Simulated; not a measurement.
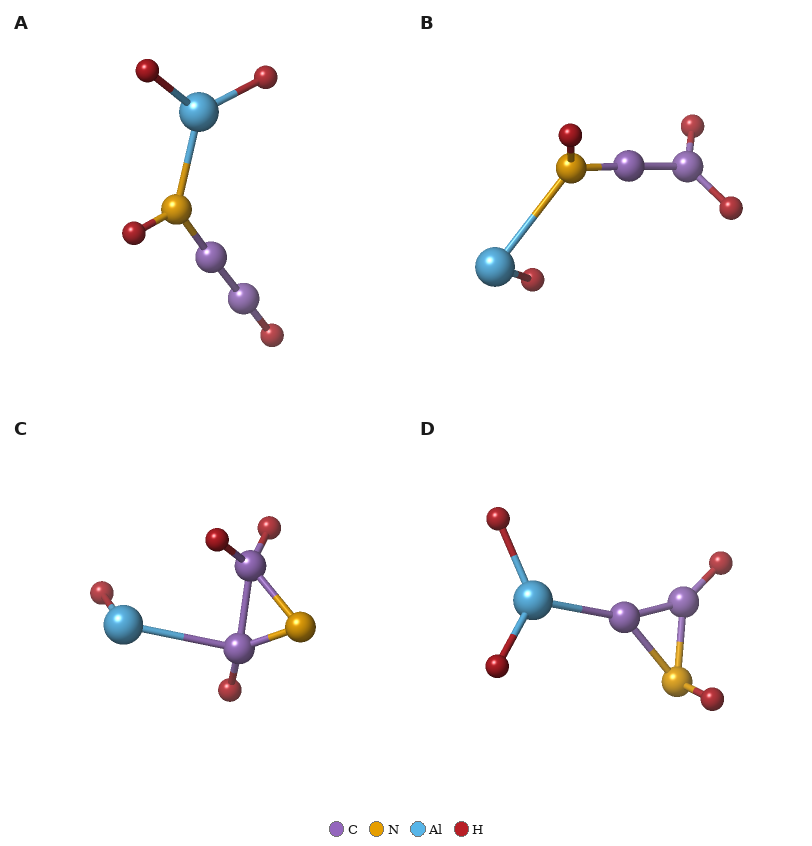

4 stationary structures of one formula. Geometries: PBE0-D4/def2-TZVP. Electronic energies: RHF-CCSD(T) (frozen core)/def2-TZVPP, without zero-point energy. No frequency run is at hand to confirm each as a minimum. Each is one conformer, not always the lowest.

Rank them by energy, lowest first.

A is lowest (Cs); B lies 1.178 eV above it (C1), D lies 2.233 eV above it (C1), C lies 2.559 eV above it (C1).

Time and hardware: 4 timed runs behind this (CCSD(T)/def2-TZVPP) needed 27 to 40 s of wall time each, on 2 threads of Arm Neoverse V2 or Intel Xeon Platinum 8488C. Shared hosts; development build.
